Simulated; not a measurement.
Geometry relaxation of CNO

CNO, multiplicity 2, computed with B3LYP/def2-SVP, UKS.

Figures and captions count atoms from 1; the log counts them from 0 in places.

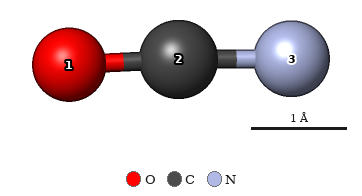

**Figure 1.** The structure as given in the input (ball-and-stick view, seen at a tilt; atoms are numbered from 1 in the order of the input). Bond lengths as drawn: C–N 1.20 Å and C–O 1.16 Å.

### The input
```yaml
crystal:
  periodic: [false, false, false]
  atoms:
    - symbol: O
      position_ang: [0.815200, -2.357500, 1.658700]
    - symbol: C
      position_ang: [0.512200, -1.559700, 0.874600]
    - symbol: "N"
      position_ang: [0.199300, -0.771000, 0.028300]
basis:
  gaussian: {orbitals: def2-SVP}
magnetization: {spin_polarized: true, initial_magnetization: 1}
hamiltonian: {xc: {name: B3LYP}}
relax: {}
```

Machine: 1 thread of Arm Neoverse V1, 24 GiB of memory available, shared host.

Launch command:
```bash
dft run job.yaml --threads 1 --pin off --max-ram 3480MiB --events-out events.jsonl --progress --plain --runs-dir runs
```

### What the program printed
```
The last accepted step is kept in runs//last_step.txt (removed where the run ends without a failure and the disk answers)
Functional definition: B3LYP
  name "B3LYP"
  parameter a0 = 0.2
  parameter ax = 0.72
  parameter ac = 0.81
  exchange = (1 - a0 - ax)*slater_x + ax*b88_x + a0*exact_x
  correlation = (1 - ac)*vwn_rpa_c + ac*lyp_c
459 factors; integrals over basis functions are off by at most 4.4e-4 eV
mean field evaluation 1: about -4565.8226 eV, gradient 2.4e1 eV
mean field evaluation 2: about -4564.2263 eV, gradient 3.1e1 eV
mean field evaluation 4: about -4567.9547 eV, gradient 2.5e0 eV
mean field evaluation 8: about -4568.0141 eV, gradient 3.2e-2 eV
mean field evaluation 16: about -4568.0141 eV, gradient 5.3e-5 eV
mean field evaluation 32: about -4568.0141 eV, gradient 4.2e-9 eV
mean field -4568.01408485 eV, -167.8714213072 hartree, gradient 1.1e-10 eV, S^2 0.761721; 1 other end points of the search recorded, 0 dependent functions left out
the calculation of the forces begins
reference -4568.01421157 eV, -167.8714259641 hartree; 11, 10 occupied and 31, 32 virtual orbitals, 459 factors
relax step   1: F+E_penalty+E_count = -4568.01408485 eV  Δ(F+E_penalty+E_count) = +0.000e0 eV  max|allowed force component| = 1.808e0 eV/Å  Δτ_max = 0.0000 Å  (166 SCF iters, accepted)
these checks for a lower state are left out or cut short: starts, cluster_reference, orbital_swaps, neighbouring_geometries, increment
459 factors; integrals over basis functions are off by at most 4.7e-4 eV
mean field evaluation 64: about -4568.0757 eV, gradient 8.3e-12 eV
mean field -4568.07568538 eV, -167.8736850847 hartree, gradient 7.7e-12 eV, S^2 0.762919; 0 other end points of the search recorded, 0 dependent functions left out
the calculation of the forces begins
reference -4568.07581286 eV, -167.8736897695 hartree; 11, 10 occupied and 31, 32 virtual orbitals, 459 factors
relax step   2: F+E_penalty+E_count = -4568.07568538 eV  Δ(F+E_penalty+E_count) = -6.160e-2 eV  max|allowed force component| = 2.432e-1 eV/Å  Δτ_max = 0.0233 Å  (101 SCF iters, accepted)
these checks for a lower state are left out or cut short: starts, cluster_reference, orbital_swaps, neighbouring_geometries, increment
459 factors; integrals over basis functions are off by at most 4.8e-4 eV
mean field -4568.07667631 eV, -167.8737215009 hartree, gradient 7.5e-6 eV, S^2 0.762951; 0 other end points of the search recorded, 0 dependent functions left out
the calculation of the forces begins
reference -4568.07680384 eV, -167.8737261873 hartree; 11, 10 occupied and 31, 32 virtual orbitals, 459 factors
relax step   3: F+E_penalty+E_count = -4568.07667631 eV  Δ(F+E_penalty+E_count) = -9.909e-4 eV  max|allowed force component| = 1.460e-1 eV/Å  Δτ_max = 0.0026 Å  (49 SCF iters, accepted)
these checks for a lower state are left out or cut short: starts, cluster_reference, orbital_swaps, neighbouring_geometries, increment
459 factors; integrals over basis functions are off by at most 4.8e-4 eV
mean field -4568.07815500 eV, -167.8737758415 hartree, gradient 7.1e-6 eV, S^2 0.762888; 0 other end points of the search recorded, 0 dependent functions left out
the calculation of the forces begins
reference -4568.07828248 eV, -167.8737805263 hartree; 11, 10 occupied and 31, 32 virtual orbitals, 459 factors
relax step   4: F+E_penalty+E_count = -4568.07815500 eV  Δ(F+E_penalty+E_count) = -1.479e-3 eV  max|allowed force component| = 4.885e-3 eV/Å  Δτ_max = 0.0130 Å  (116 SCF iters, accepted)
459 factors; integrals over basis functions are off by at most 4.8e-4 eV
mean field evaluation 96: about -4568.0782 eV, gradient 4.6e-3 eV
mean field evaluation 128: about -4568.0782 eV, gradient 9.8e-4 eV
```

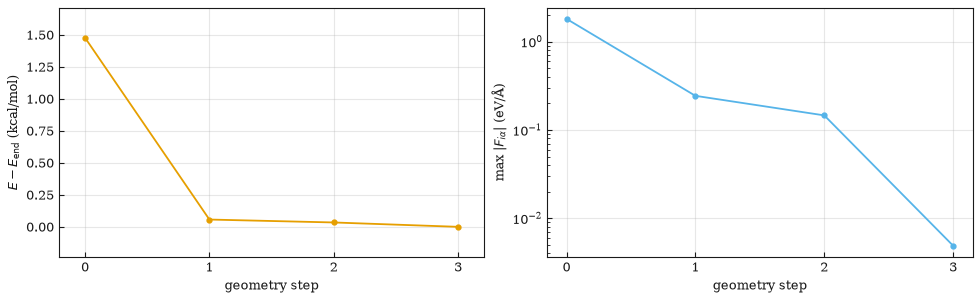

**Figure 2.** Progress of the relaxation, step by step (the first geometry is step 0 here and step 1 in the log).

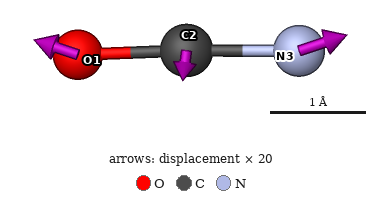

**Figure 3.** The starting structure with the displacements as pink arrows, magnified 20 times (ball-and-stick view, seen at a tilt). The two geometries are laid on each other by the best rigid fit. The atom that moves furthest after the best rigid fit is N3 (0.027 Å). Largest moves by element: N 0.027 Å, O 0.025 Å, C 0.017 Å. Among the contacts that change: C2–N3 1.198 → 1.226 Å, O1–C2 1.159 → 1.180 Å. Among the angles that change: O1–C2–N3 177.6° → 180.0°. After 3 geometry steps the energy has fallen by 1.48 kcal/mol. The largest force component goes from 1.8 to 0.0049 eV/Å. (Atoms are counted from 1 in the order of the input.)

```
mean field -4568.07815500 eV, -167.8737758415 hartree, gradient 7.1e-6 eV, S^2 0.762888; 2 other end points of the search recorded, 0 dependent functions left out
the calculation of the forces begins
reference -4568.07828248 eV, -167.8737805263 hartree; 11, 10 occupied and 31, 32 virtual orbitals, 459 factors
Total energy: -4568.07828248 eV, -167.8737805263 hartree
Atom 0 at     0.821357    -2.367497     1.681098 Å, force     0.001738    -0.004206     0.004885 eV/Å
Atom 1 at     0.512907    -1.573008     0.864525 Å, force    -0.000459     0.000648    -0.001769 eV/Å
Atom 2 at     0.192435    -0.747695     0.015976 Å, force    -0.001280     0.003558    -0.003117 eV/Å
Dipole moment:     0.039830    -0.102542     0.105495 e Å
```

### Trajectory as extended XYZ (Å, eV, eV/Å), 4 frames, from step=1 to step=4
```
3
Properties=species:S:1:pos:R:3:forces:R:3 step=1 energy=-4568.01408
O     0.8152   -2.3575    1.6587    0.6447  -1.6221   1.7466
C     0.5122   -1.5597    0.8746    0.0438  -0.1863   0.0397
N     0.1993   -0.7710    0.0283   -0.6885   1.8083  -1.7863
3
Properties=species:S:1:pos:R:3:forces:R:3 step=2 energy=-4568.07568
O     0.8210   -2.3718    1.6746    0.0289  -0.0147   0.1388
C     0.5125   -1.5616    0.8743    0.0439  -0.2284  -0.0038
N     0.1932   -0.7548    0.0127   -0.0728   0.2432  -0.1349
3
Properties=species:S:1:pos:R:3:forces:R:3 step=3 energy=-4568.07668
O     0.8214   -2.3723    1.6765   -0.0083   0.0745   0.0333
C     0.5127   -1.5635    0.8734    0.0164  -0.1460  -0.0643
N     0.1926   -0.7524    0.0117   -0.0081   0.0715   0.0310
3
Properties=species:S:1:pos:R:3:forces:R:3 step=4 energy=-4568.07816
O     0.8214   -2.3675    1.6811    0.0017  -0.0042   0.0049
C     0.5129   -1.5730    0.8645   -0.0005   0.0006  -0.0018
N     0.1924   -0.7477    0.0160   -0.0013   0.0036  -0.0031
```

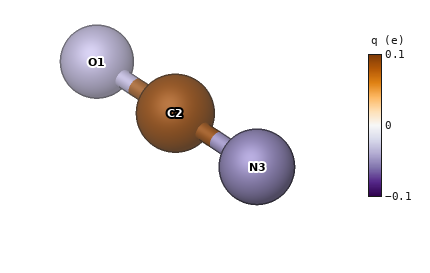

**Figure 4.** Mulliken charges, as the colour of each atom (ball-and-stick view, seen at an oblique angle; atoms are numbered from 1 in the order of the input). By element: O −0.04, C +0.10 and N −0.05 e.

### Results in brief

- outcome: converged
- total energy: −167.873781 hartree
- basis functions: 42
- largest force: 0.007 eV/Å
- ⟨S²⟩: 0.763
- SCF solution under orbital rotations: stable
- dipole moment: 0.73 D
- wall time: 20 s
- peak memory: 0.11 GiB
